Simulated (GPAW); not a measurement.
WS2 (2H monolayer), treated twice.

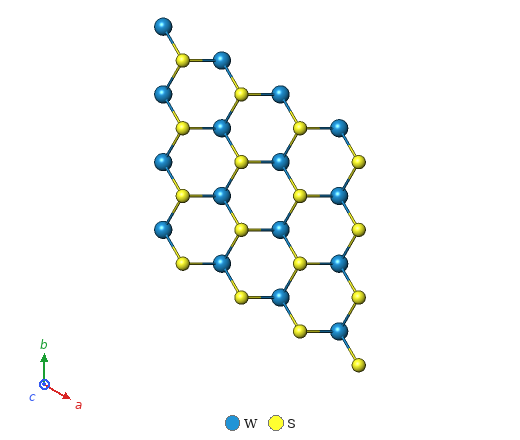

The structure (tungsten blue, sulfur yellow). 4×4×1 cells are drawn.

The cell holds 3 atoms: 1 W and 2 S. Its edges and angles: a = 3.122 Å, b = 3.122 Å, c = 14.500 Å, α = 90.0°, β = 90.0°, γ = 120.0°. Vacuum lies along c.

```
W S
1.0
     3.12241    0.00000    0.00000
    -1.56120    2.70408    0.00000
     0.00000    0.00000   14.50000
W S
1 2
Direct
  0.33333 0.66667 0.50000
  0.66667 0.33333 0.60754
  0.66667 0.33333 0.39246
```

The structure was relaxed with LDA. The runs that relaxed it are not among those shown. Spin-orbit coupling is left out unless a run names it.

The first (GPAW, one-shot HSE06 on LDA, PAW, 12×12×1 mesh, static) moved the gap on the mesh from 2.00 eV to 2.59 eV.

Q: What gap does the second give (GPAW, G0W0 on LDA, extrapolated in the cutoff, PAW, 12×12×1 mesh, screening to 100 eV, full frequency, Hilbert transform)?

3.04 eV, that is +0.45 eV from the first. The hybrid holds a fixed share of exchange, while G0W0 computes the screening of this system.

These stock PAW sets were not made for GW; the filled d or f shell of W lies in the frozen core, which bears on start and correction.

In the G0W0, extrapolated in the cutoff run levels were corrected at 2 k points alone, so a gap called «on the mesh» is the least over those, and an edge elsewhere would be missed.

Measured cost of this study's runs, whether or not they are used above (GPAW, WS2, 3 atoms, k-mesh 12×12×1, cutoff 450 eV), all on 16 MPI ranks of Arm Neoverse V1, shared host:

| run | level | bands | screening cutoff | frequencies | wall time |
| --- | --- | --- | --- | --- | --- |
| SCF | LDA | – | – | – | 6.2 s |
| states at fixed density | LDA | 287 | – | – | 56 s |
| hybrid levels | HSE06 on LDA | – | – | – | 4.5 s |
| G0W0 | LDA | – | 100 eV | full frequency | 10 min |

Each time is that of one step. Some steps read the files of earlier runs, which need not all be listed here.

[Paths, hosts, dates, memory and timing lines, banners, echoed tables and standing remarks are left out of the program output.]

[Logs are printed without paths, hosts, clocks, repeated set-up lines and the standing remarks that a program may print on its own settings, such as how far it seeks lower states.]

[Runs of the session that timed out or met a known fault of the program may be left out.]

[Hosts, paths, dates, database ids (printed as entryN), source tags and the programs' standing remarks are cut or masked in the printed files.]
